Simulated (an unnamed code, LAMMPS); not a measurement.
# Amorphous TiO2 at 3.05 g/cm^3 (84 atoms): geometry optimisation, part 2 of 4

Wanted: the relaxed structure of amorphous TiO2 at 3.05 g/cm^3 (84 atoms) and its electronic structure.

unnamed code; Kohn-Sham DFT, PBE, PAW (set soft_2), plane waves.

The cell: 28 Ti and 56 O. The quench rate of 50 K/ps is many orders above laboratory rates. The starting topology of bonds comes from the classical model. Only the Γ point is sampled in the main run, in a cell whose shortest periodic width is 11 Å.

So far. Step 3 (Single point at the start): Neighbours are counted within 2.64 Å (O-Ti).

## (4) Relaxation

The atoms are relaxed in the fixed cell, aiming at the force tolerance of the input.

File input.yaml:

```yaml
crystal:
  lattice:
    - [10.6745, 0.0, 0.0]
    - [0.0, 10.6745, 0.0]
    - [0.0, 0.0, 10.6745]
  atoms:
    [... the 84 atom lines of step 3 ...]
kpoints:
  mp_grid: { grid: [1, 1, 1] }
hamiltonian:
  xc: pbe
scf:
  occupations: { method: fermi_dirac, width: 0.025 }
output:
  forces: true
relax:
  f_tol: 0.04
  max_steps: 250
```

On the command line:

```sh
> dft run input.yaml --threads 4 --pin off --max-ram 8192MiB --backend cpu --events-out ev --progress --plain --runs-dir out
```

Numbers of over 12 decimals in the logs are rounded to 6 here.

Log:

```text
[...]
Crystal: 84 atoms, lattice volume = 1216.305 Å³
Basis set: ecut = 420 eV, 23847 PW (Γ), exchange–correlation on 144×144×144 points (8 copies of the dense FFT grid, shifted against one another)
Bands: 420, of which v1, the nominal top of the filled ones, is band 336 counted from 1 (335 counted from 0)
Symmetry: 1 space group operations
[...]
k-points: 1
[...]
SCF iter   1: F=—  HF=-101871.456388 eV  |F-HF|=—  |Δ(HF+E_count)|=         —  Δρ=4.13e-3  dr2=2.10e-1  ethr=1.77e-3  ⟨swp⟩=5.0  Hψ=1555  notcnv=0  defer=39
[...]
SCF iter   7: F=-101871.449672 eV  HF=-101871.449667 eV  |F-HF|=5.11e-6  |Δ(HF+E_count)|=   2.99e-5  Δρ=4.50e-5  dr2=2.93e-5  ethr=5.95e-9  ⟨swp⟩=2.0  Hψ=1371  notcnv=0
SCF 1 converged in 7 iterations: F = -101871.449672 eV  dr2 = 2.93e-5
[...]
relax step   1: F+E_penalty+E_count = -101871.44967232 eV  Δ(F+E_penalty+E_count) = +0.000e0 eV  max|allowed force component| = 1.937e0 eV/Å  Δτ_max = 0.0000 Å  (7 SCF iters, dr2 threshold 4.00e-5 eV, accepted)
[...]
relax step   2: F+E_penalty+E_count = -101873.82498299 eV  Δ(F+E_penalty+E_count) = -2.375e0 eV  max|allowed force component| = 1.159e0 eV/Å  Δτ_max = 0.1116 Å  (8 SCF iters, dr2 threshold 1.00e-4 eV, accepted)
[...]
relax step   3: F+E_penalty+E_count = -101874.75028276 eV  Δ(F+E_penalty+E_count) = -9.253e-1 eV  max|allowed force component| = 4.467e-1 eV/Å  Δτ_max = 0.1357 Å  (8 SCF iters, dr2 threshold 8.39e-5 eV, accepted)
relax step   4: F+E_penalty+E_count = -101875.11205785 eV  Δ(F+E_penalty+E_count) = -3.618e-1 eV  max|allowed force component| = 3.352e-1 eV/Å  Δτ_max = 0.2000 Å  (8 SCF iters, dr2 threshold 2.96e-5 eV, accepted)
relax step   5: F+E_penalty+E_count = -101875.30606698 eV  Δ(F+E_penalty+E_count) = -1.940e-1 eV  max|allowed force component| = 2.228e-1 eV/Å  Δτ_max = 0.2000 Å  (9 SCF iters, dr2 threshold 1.67e-5 eV, accepted)
relax step   6: F+E_penalty+E_count = -101875.34607418 eV  Δ(F+E_penalty+E_count) = -4.001e-2 eV  max|allowed force component| = 3.160e-1 eV/Å  Δτ_max = 0.1117 Å  (8 SCF iters, dr2 threshold 2.19e-5 eV, accepted)
relax step   7: F+E_penalty+E_count = -101875.43059970 eV  Δ(F+E_penalty+E_count) = -8.453e-2 eV  max|allowed force component| = 2.857e-1 eV/Å  Δτ_max = 0.2000 Å  (8 SCF iters, dr2 threshold 4.41e-5 eV, accepted)
relax step   8: F+E_penalty+E_count = -101875.48706123 eV  Δ(F+E_penalty+E_count) = -5.646e-2 eV  max|allowed force component| = 2.584e-1 eV/Å  Δτ_max = 0.1149 Å  (7 SCF iters, dr2 threshold 6.67e-5 eV, accepted)
relax step   9: F+E_penalty+E_count = -101875.60529608 eV  Δ(F+E_penalty+E_count) = -1.182e-1 eV  max|allowed force component| = 3.614e-1 eV/Å  Δτ_max = 0.1948 Å  (8 SCF iters, dr2 threshold 5.46e-5 eV, accepted)
relax step  10: F+E_penalty+E_count = -101875.64826724 eV  Δ(F+E_penalty+E_count) = -4.297e-2 eV  max|allowed force component| = 6.873e-1 eV/Å  Δτ_max = 0.1950 Å  (7 SCF iters, dr2 threshold 1.00e-4 eV, accepted)
relax step  11: F+E_penalty+E_count = -101875.75686612 eV  Δ(F+E_penalty+E_count) = -1.086e-1 eV  max|allowed force component| = 1.996e-1 eV/Å  Δτ_max = 0.2000 Å  (8 SCF iters, dr2 threshold 1.00e-4 eV, accepted)
relax step  12: F+E_penalty+E_count = -101875.73069061 eV  Δ(F+E_penalty+E_count) = +2.618e-2 eV  max|allowed force component| = 3.526e-1 eV/Å  Δτ_max = 0.2000 Å  (9 SCF iters, dr2 threshold 3.36e-6 eV, rejected (line search))
relax step  13: F+E_penalty+E_count = -101875.78241054 eV  Δ(F+E_penalty+E_count) = -2.554e-2 eV  max|allowed force component| = 7.889e-2 eV/Å  Δτ_max = 0.1000 Å  (11 SCF iters, accepted)
relax step  14: F+E_penalty+E_count = -101875.78668745 eV  Δ(F+E_penalty+E_count) = -4.277e-3 eV  max|allowed force component| = 4.702e-2 eV/Å  Δτ_max = 0.0655 Å  (11 SCF iters, accepted)
relax step  15: F+E_penalty+E_count = -101875.78663777 eV  Δ(F+E_penalty+E_count) = +4.969e-5 eV  max|allowed force component| = 7.985e-2 eV/Å  Δτ_max = 0.0668 Å  (11 SCF iters, rejected (line search))
[...]
relax step  16: F+E_penalty+E_count = -101875.79098225 eV  Δ(F+E_penalty+E_count) = -4.295e-3 eV  max|allowed force component| = 1.541e-2 eV/Å  Δτ_max = 0.0334 Å  (10 SCF iters, accepted)
SCF converged after 10 iterations
Free energy (F): -101875.790982 eV
[...]
Internal energy: -101875.790982 eV  (E = F + TS)
E sigma→0 (E₀):  -101875.790982 eV
Fermi energy:    5.644787 eV
[...]
--- Forces (eV/Å), atoms counted from 1 ---
  atom   1  Ti    -0.00126353    -0.00480458    -0.00002179
  atom   2  Ti     0.00588615    -0.00236902    -0.00727614
  atom   3  Ti     0.00112159     0.00345739    -0.00450529
  atom   4  Ti    -0.00317949    -0.00117351    -0.00641304
  atom   5  Ti     0.00169793    -0.01350029    -0.00189182
  atom   6  Ti    -0.00731336    -0.00665564     0.00498260
  atom   7  Ti     0.00296122    -0.00002591    -0.01079554
  atom   8  Ti     0.00150587    -0.00162335     0.00024943
  atom   9  Ti    -0.00041646     0.00024380    -0.00445974
  atom  10  Ti     0.00799668     0.00056336     0.00881808
  atom  11  Ti     0.00629005    -0.00650748     0.00420772
  atom  12  Ti     0.00266677     0.00100546    -0.00141530
  atom  13  Ti     0.00019181    -0.00582501     0.00542740
  atom  14  Ti    -0.00074807    -0.00163158     0.00616456
[...]
atom  83  O     -0.01134113    -0.00088899     0.00354426
  atom  84  O     -0.00156510     0.00343059     0.00065320
  max |Σ_I F_I| component: 1.72e-4 eV/Å
--- Relaxed structure (16 steps of the walk, 14 accepted, 0 SCFs on fresh bases) ---
  F+E_penalty+E_count = -101875.79098225 eV   max|allowed force component| = 1.541e-2 eV/Å
  atoms:
    - { symbol: Ti, position: [0.206053, 0.865967, 0.907964] }
    - { symbol: Ti, position: [0.150216, 0.670838, 0.672063] }
    - { symbol: Ti, position: [0.046570, 0.00959806, 0.175925] }
    - { symbol: Ti, position: [0.868322, 0.149279, 0.510814] }
[...]
- { symbol: O, position: [0.794889, 0.093869, 0.372594] }
```

The job ended after 2.5 min (4 threads of AMD EPYC 7B13 (Zen 3), shared host; peak memory 1.7 GiB; 9.2 min of CPU time).

The steps of the relaxation:

```csv
step,energy less that of the first step (eV),largest force component (eV/Å)
1,0.0000,1.9372
2,-2.3753,1.1590
3,-3.3006,0.4467
4,-3.6624,0.3352
5,-3.8564,0.2228
6,-3.8964,0.3160
7,-3.9809,0.2857
8,-4.0374,0.2584
9,-4.1556,0.3614
10,-4.1986,0.6873
11,-4.3072,0.1996
12,-4.2810,0.3526
13,-4.3327,0.0789
14,-4.3370,0.0470
15,-4.3370,0.0799
16,-4.3413,0.0154
```

Relaxation steps 12, 15 were tried and not accepted.

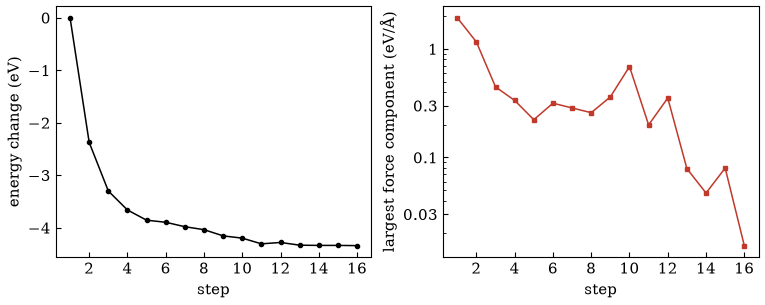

Energy and largest force along the relaxation.

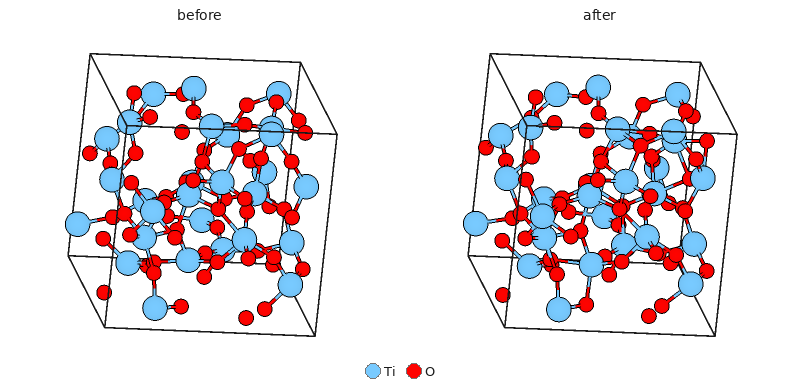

Before and after, at one scale. Bonds to atoms that aren't drawn are left out.

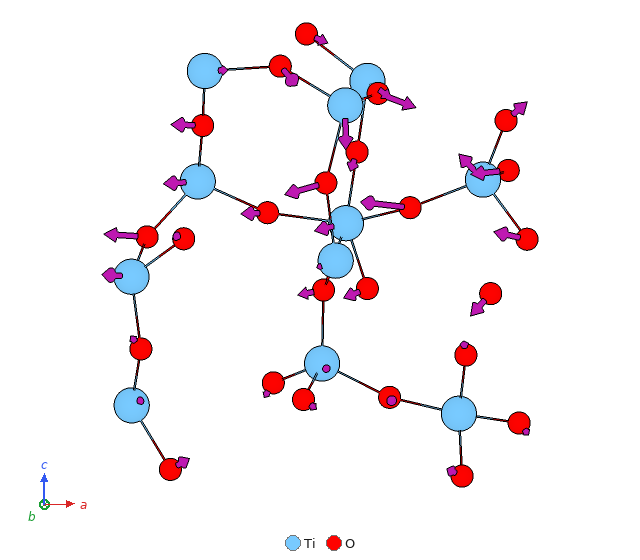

Displacements in the relaxation, exaggerated; the longest in the cell stands for 1.09 Å. Drawn is a stretch of 9 Å of the 11 Å that the cell measures along a and a slice 4 Å thick, seen along the normal of the ac plane. Bonds to atoms that aren't drawn are left out.

The atoms that moved most (Å):

```csv
atom,dx,dy,dz,length
O38,-0.873,-0.632,0.158,1.090
O69,-0.679,-0.349,-0.153,0.779
O63,-0.681,-0.087,0.056,0.689
Ti23,0.021,0.215,-0.630,0.666
O54,0.287,0.468,-0.343,0.648
O34,0.579,0.015,-0.224,0.621
Ti4,-0.219,-0.446,-0.365,0.616
O83,-0.583,-0.165,-0.042,0.607
```

The relaxation changed the energy by -51.7 meV/atom, and atoms moved by 0.37 Å r.m.s., 1.1 Å at most.

## (5) Structure statistics after relaxation

Bonds before and after, by the cutoffs listed below:

```csv
pair,bonds before,bonds after,mean before (Å),mean after (Å),spread before (Å),spread after (Å)
O-Ti,121,130,1.847,1.908,0.149,0.151
```

Density 3.05 g/cm³, 14.48 Å³ an atom.

Pair distribution functions g(r), in bins of 0.2 Å:

```csv
r (Å),total,O-O,O-Ti,Ti-Ti
1.70,0.70,0.00,1.58,0.00
1.90,3.64,0.00,8.17,0.00
2.10,0.47,0.00,1.06,0.00
2.30,0.13,0.05,0.24,0.00
2.50,0.30,0.54,0.15,0.00
2.70,0.71,1.55,0.04,0.00
2.90,1.62,3.55,0.07,0.14
3.10,1.05,1.85,0.22,1.16
3.30,0.85,1.14,0.34,1.69
3.50,1.11,0.78,0.80,3.72
3.70,0.92,0.59,1.12,1.47
3.90,1.06,0.77,1.58,0.08
4.10,1.02,0.71,1.43,0.65
4.30,0.89,0.63,1.09,1.13
4.50,1.14,0.53,1.79,0.93
4.70,1.18,0.81,1.66,0.72
4.90,1.02,1.07,0.95,1.13
5.10,1.07,1.27,0.83,1.24
```

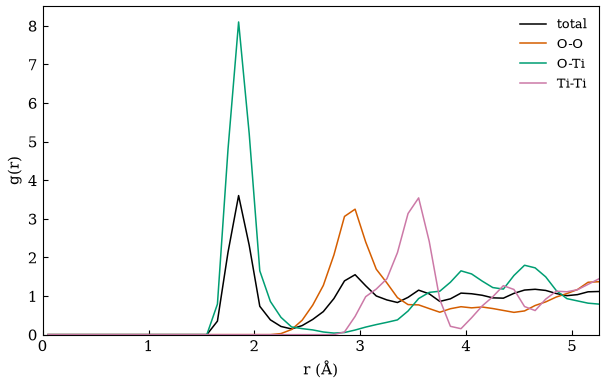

Pair distribution functions, lightly smoothed.

Bonds by pair of elements; cutoffs follow the first minimum of g(r), held within bounds set by covalent radii, and pairs that aren't listed don't count as bonded:

```csv
pair A-B,cutoff (Å),bonds,mean length (Å),spread (Å),shortest (Å),B about A,A about B
O-Ti,2.64,130,1.91,0.151,1.74,2.32,4.64
```

How many atoms have how many bonded neighbours:

```csv
element,mean,2,3,4,5,6
O,2.32,39,16,1,0,0
Ti,4.64,0,0,13,12,3
```

Bond angles (no mean is given where the spread exceeds 20°):

```csv
angle,count,mean (°),spread (°)
O-Ti-O,243,-,-
Ti-O-Ti,93,-,-
```

Bond length by coordination (bonds to H left out):

```csv
element,coordination,atoms,mean bond length (Å)
O,2,39,1.83
O,3,16,2.01
O,4,1,2.16
Ti,4,13,1.83
Ti,5,12,1.94
Ti,6,3,2.03
```

Rings of the network by King's shortest-path rule, up to 12 atoms, one path for each pair of neighbours; H, halogens, alkali and alkaline-earth atoms are left out, and the last column divides by all other atoms, bonded or not:

```csv
ring size (atoms),rings,per network atom
4,13,0.155
6,18,0.214
8,40,0.476
10,34,0.405
12,26,0.31
```

First main peaks of g(r), for some of the pairs, lie near 2.9 Å (O-O), 1.9 Å (O-Ti) and 3.5 Å (Ti-Ti). By these cutoffs 70 % of O atoms have 2 and 46 % of Ti atoms have 4 bonded neighbours. Bonds at O atoms with 2 neighbours average 1.83 Å, against 2.01 Å at those with 3. Rings of 8 atoms are the most common (31 % of those counted); sizes run from 4 to 12, where the search stops.

(Continued in part 3 of 4.)

[Logs are printed without paths, hosts, clocks, repeated set-up lines and the standing remarks that a program may print on its own settings, such as how far it seeks lower states.]

[Hosts, paths, dates, database ids (printed as entryN), source tags and the programs' standing remarks are cut or masked in the printed files.]
